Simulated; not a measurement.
# States layer by layer in O/W(110)

The density of states of O/W(110), projected onto the atoms of each layer (PBE, 6 × 6 k-points in the plane). Symbols along the top name the layers, the dashed line is the Fermi level. The brightest or darkest 1 % of values share one colour.

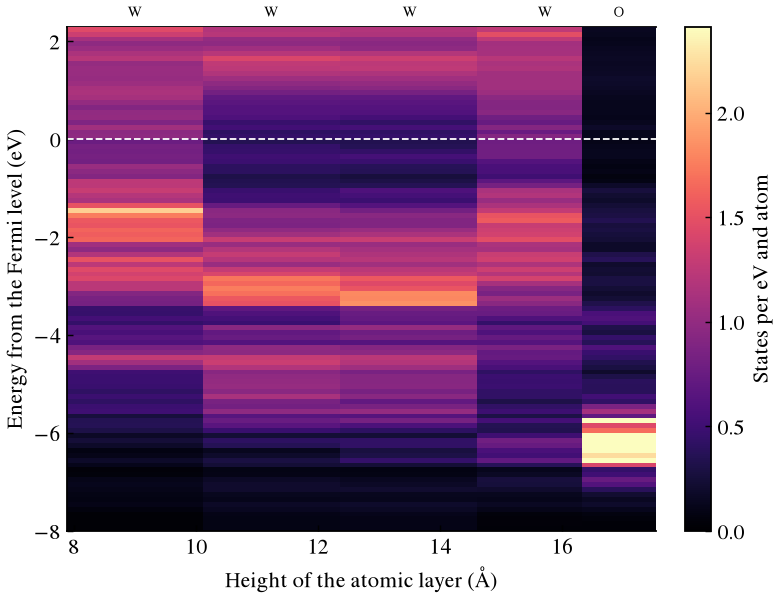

The filled O states in this window gather around −6.2 eV: 63 % of them lie within 0.75 eV of it. Within 1 eV of the Fermi level the W layer at 9.0 Å has the most states, 0.98 per eV and atom, and the O layer at 16.9 Å (one atom a cell, where full layers have four) the fewest, 0.12. There is one O atom to 28.2 Å² of surface. O sits on the upper face alone, in hollows; whether it would rather sit elsewhere isn't told here. The lower face is bare. Only some of the empty bands were computed, so the map stops below the last of them and may lack states near its top. Spin–orbit coupling is left out.

The run (relaxation of atoms and DOS, PBE, W16O, 17 atoms, k-mesh 6×6×1, cutoff 420 eV) took 5.4 min on 4 threads of Arm Neoverse V1, shared host.
